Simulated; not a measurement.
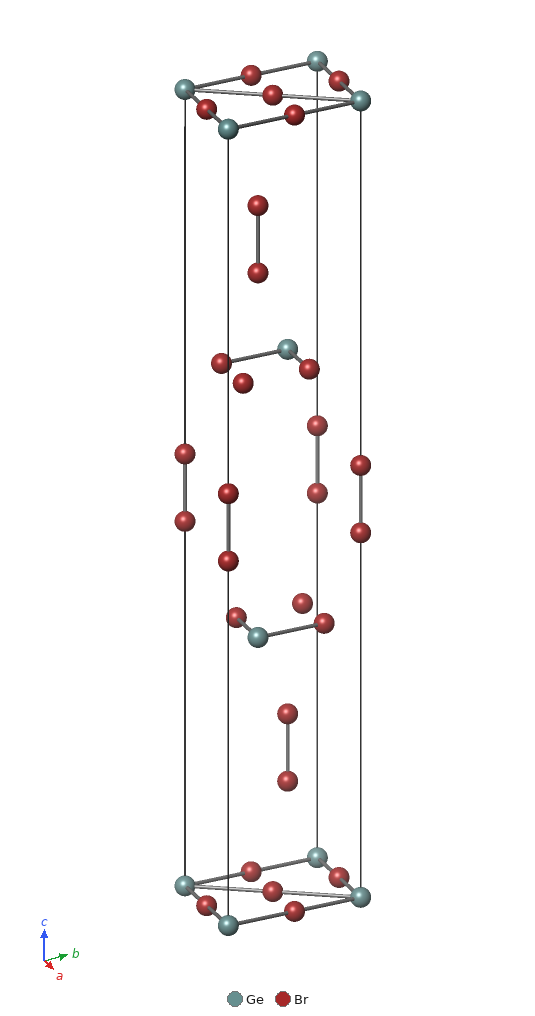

The image is a ball-and-stick drawing of a crystal, viewed slightly off an axis. The conventional unit cell is outlined; an atom on or near a face, edge or corner is repeated at each equivalent position. Cell: a = 6.16 Å, b = 6.16 Å, c = 27.50 Å, α = 90.00°, β = 90.00°, γ = 120.00°.

The structure was taken from a random cell made by a generator, so it need not be a real form of the compound. Earlier steps of the study may have refined or changed the cell and positions. It went into a calculation with the program.

Q: What can be read from this drawing?

A: Its composition is GeBr5. It is rhombohedral (trigonal R), space group R-3m (No. 166). Atoms per cell: 18 (3 Ge, 15 Br). Coordination numbers (contacts within bonding distance): Ge 6 and Br 1 to 2 (mean 1.6).

Level of theory: DFT PBE, scalar-relativistic, plane waves, PAW. Settings were E_cut = 420 eV, k-points about 0.20 Å⁻¹ apart, Gaussian smearing of 0.1 eV, no spin polarisation.

Q: What is the band gap, if any?

A: A metal: bands cross the Fermi level.

Q: List the Bader charges.

A: Ge +1.00 e; Br -0.32 to -0.03 e.

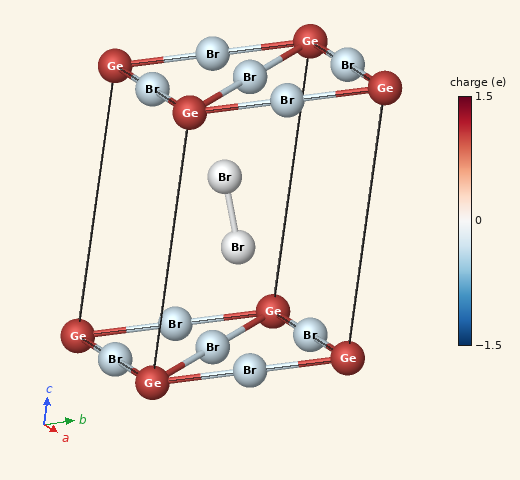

The atoms coloured by those charges. The run's cell of 6 atoms is drawn in a reduced setting, so axes and origin can differ from the first picture.

Q: Is the structure relaxed at this level of theory?

A: Yes. All forces vanish to within 0.01 eV/Å. The pressure is 0.0 GPa, close to zero.

The PBE single point behind this (6 atoms in its input) took 57 s (wall time) on one thread of AMD EPYC 9R45 (Zen 5), with a peak memory of 0.97 GiB. The command was `dft run input.yaml --threads 1 --pin off --max-ram 2560MiB --backend cpu --events-out ev --progress --plain --runs-dir out`. The host was shared, so the time is rough. The program was a development build.
